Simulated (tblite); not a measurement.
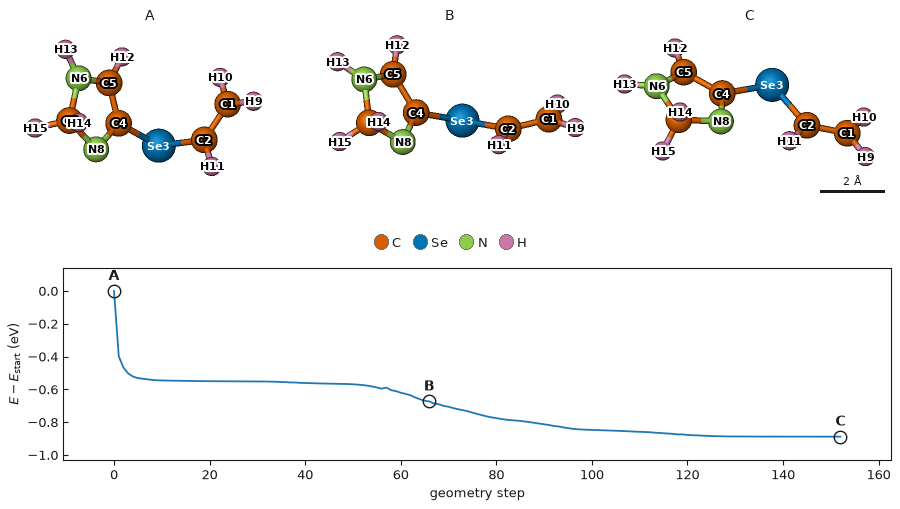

Frames of a relaxation of C$_{5}$H$_{7}$N$_{2}$Se (multiplicity 2), marked on the history of the run. The picture is a ball-and-stick view, seen at a tilt.

Method: GFN2-xTB geometry optimisation, gas phase in tblite 0.8.0. 

> Describe the path.

The atom that moves furthest after the best rigid fit is Se3 (2.02 Å). By element the largest moves are Se 2.02 Å, H 1.88 Å, N 1.21 Å, C 1.12 Å. Some distances before and after: C4–N8 1.424 → 1.318 Å, C4–C5 1.310 → 1.392 Å, C5–N6 1.415 → 1.366 Å, N6–H13 1.050 → 1.005 Å. Among the angles between lasting bonds that change: Se3–C2–H11 119.4° → 110.8°, C2–Se3–C4 91.1° → 97.1°, C1–C2–H11 119.2° → 124.8°. Among other motions, torsion angles change about Se3–C4 by about 90°, C2–Se3 by about 90°. After 152 geometry steps the energy has fallen by 0.888 eV. Cost: 1.1 s on 1 thread of Arm Neoverse V1, with other jobs on the host. From step 0 to 66: H10 moves most (1.52 Å), energy −0.673 eV. From step 66 to 152: Se3 moves most (1.25 Å), energy −0.215 eV.
